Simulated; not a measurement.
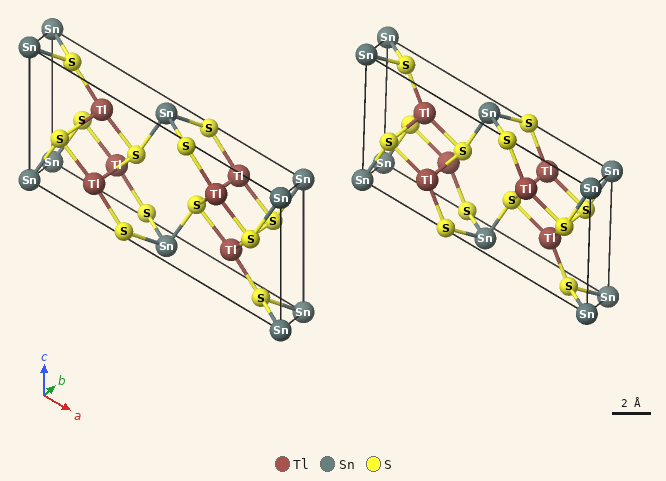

Two geometries of solid Tl₂SnS₄ (built on the Ti2NiS4-12 type type), drawn at one scale. One is the start of a relaxation, the other its converged end. Style: ball-and-stick. Shown: the conventional cell (2 times the calculation's cell), slightly off an axis. Lengths and directions refer to the drawn axes.

Computed with DFT, PBEsol, plane waves, PAW. Settings: plane-wave cutoff 420 eV; k-point mesh 6 × 6 × 4; occupations fermi dirac; smearing width 0.03 eV; no spin polarisation; cell and atoms relaxed; force threshold 0.01 eV/Å; at most 120 steps.

**Which geometry has the lower energy?**

The right one is the relaxed one. The largest moves relative to the cell, 0.35 Å, are those of Tl atoms. Largest moves by element: Tl 0.35 Å, S 0.16 Å. Sn stays in place. The volume changes by −19.5 %, with a 15.592 → 13.912 Å (−10.8 %), b 4.170 → 3.903 Å (−6.4 %), c 7.212 → 6.837 Å (−5.2 %), β 117.4° → 115.5°. Among the contacts that change: S–Tl 2.946 → 2.667 Å, S–Sn 2.943 → 2.676 Å, S–Sn 2.891 → 2.628 Å, S–Tl 2.976 → 2.745 Å. Bond angles that change, for instance: S–Tl–S 174.2° → 154.4°, S–Tl–S 91.2° → 102.8°, S–Tl–S 85.8° → 77.2°. The space group stays C2/m (No. 12). After 8 accepted moves (9 points after the start) the energy has fallen by 215 meV per atom. The largest force component goes from 0.82 to 0.0086 eV/Å. Pressure: −7.99 GPa at the start and −0.02 GPa at the end. At 1 point the geometry stayed and the basis and grid were re-selected for the new cell (energy shift of 0.7 meV per atom at most each time). The run took 3.3 min on 4 threads of Intel(R) Xeon(R) Processor @ 2.50GHz (Skylake/Cascade Lake), on a shared host, peak memory 0.87 GiB.
